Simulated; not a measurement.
This input was run:

```
crystal:
  lattice:
    - [10.16442369, 0.0, 0.0]
    - [0.0, 3.09315322, 0.0]
    - [0.0, 0.0, 4.6871824]
  atoms:
    - { symbol: Ti, position: [0.13816, 0.75, 0.5313], spin: 1.0 }
    - { symbol: Ti, position: [0.36184, 0.25, 0.0313], spin: -1.0 }
    - { symbol: Ti, position: [0.63816, 0.75, 0.9687], spin: 1.0 }
    - { symbol: Ti, position: [0.86184, 0.25, 0.4687], spin: -1.0 }
    - { symbol: O, position: [0.449, 0.75, 0.787], spin: 0.0 }
    - { symbol: O, position: [0.051, 0.25, 0.287], spin: 0.0 }
    - { symbol: O, position: [0.949, 0.75, 0.713], spin: 0.0 }
    - { symbol: O, position: [0.551, 0.25, 0.213], spin: 0.0 }
    - { symbol: H, position: [0.9394, 0.75, 0.9029], spin: 0.0 }
    - { symbol: H, position: [0.5606, 0.25, 0.4029], spin: 0.0 }
    - { symbol: H, position: [0.4394, 0.75, 0.5971], spin: 0.0 }
    - { symbol: H, position: [0.0606, 0.25, 0.0971], spin: 0.0 }
    - { symbol: F, position: [0.204, 0.25, 0.774], spin: 0.0 }
    - { symbol: F, position: [0.296, 0.75, 0.274], spin: 0.0 }
    - { symbol: F, position: [0.704, 0.25, 0.726], spin: 0.0 }
    - { symbol: F, position: [0.796, 0.75, 0.226], spin: 0.0 }
kpoints:
  mp_grid: { grid: [2, 6, 4], shift: [0, 0, 0] }
magnetization:
  spin_polarized: true
scf:
  occupations: { method: fermi_dirac }
  lower_state_search: "off"
  max_iter: 200
hamiltonian:
  pseudopotentials: { kind: paw }
  xc: pbe
  hubbard:
    projectors: all-electron-ortho-atomic
    sites: [{ species: Ti, l: d, u_eff: 4.8 }]
basis:
  ecutwfc: 420
  fft_grid_basis: typed
output:
  forces: true
  stress: true
  eigenvalues: true
  bader: true
  populations: true
  elf: true
  write_potential: true
  volumetric_format: npy
  dos:
    e_range: [-12, 8]
    de: 0.05
    projected: { site_lists: { F: [F], H: [H], O: [O], Ti: [Ti] } }
checkpoint:
  read: saved_state
```

What does the calculation give for the electronic structure?

There is a gap; over the k points computed it is 2.19 eV. By projected weight, the top eV of the valence band is Ti (90 %). The upper group of valence states starts about 0.9 eV under the valence-band top (which lies at −1.3 eV on this axis), with a gap beneath it; it holds about 8 electrons a cell.

The structure was built from a prototype or by substitution, so it need not be a known phase. The atoms aren't at rest in this cell (largest force 4.5 eV/Å), so the relaxed material can differ. The cell is at 34 GPa in this functional.

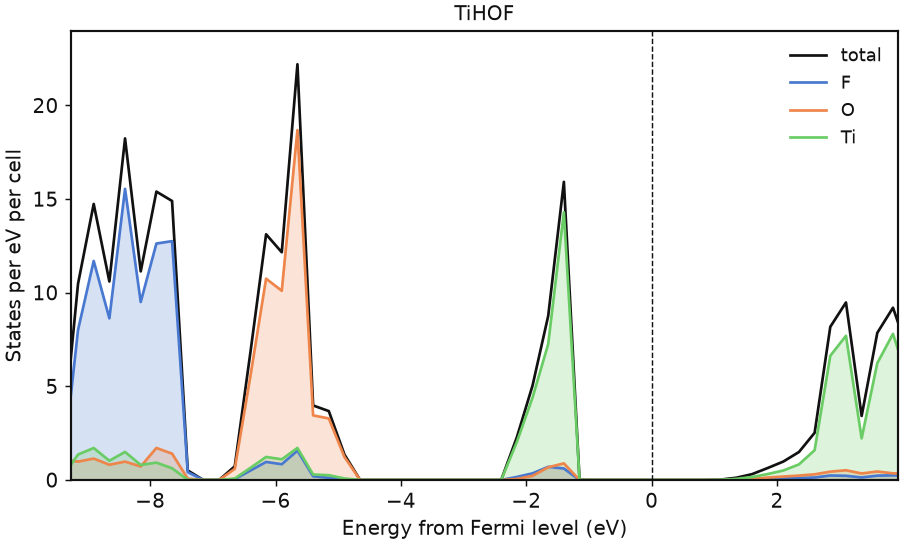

Density of states. Energies are counted from the Fermi level. The partial curves are projected on Löwdin-orthogonalised atomic shells.

The run behind this (16 atoms in its input) took 85 s of wall time on 2 threads (processor not recorded). The program was a development build.
